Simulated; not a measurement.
# Electron transmission: CN in line between two Al chains

The transmission of CN in line between two Al chains, at zero bias (PBE). The grey steps count the channels that the perfect lead has open at each energy, the most that could pass. Both spins are treated alike.

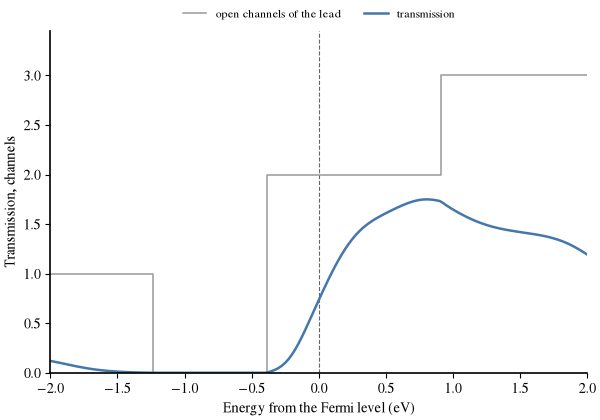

At the Fermi level the lead offers two channels for each spin, of which 0.736 gets through. That makes a conductance of 0.736 G₀ (G₀ = 2e²/h). The leads are straight, evenly spaced chains, which a free chain of such atoms needn't be. Between the leads the chain isn't straight: an atom stands 0.9 Å off the axis.

Values given without a source come from calculations.

Cost of the run (SCF and transmission, PBE, Al14CN, 16 atoms, k-mesh 1×1×2, cutoff 420 eV): 38 s of wall time on 4 threads of Intel Xeon Platinum 8375C at 2.90GHz (Ice Lake), shared host.
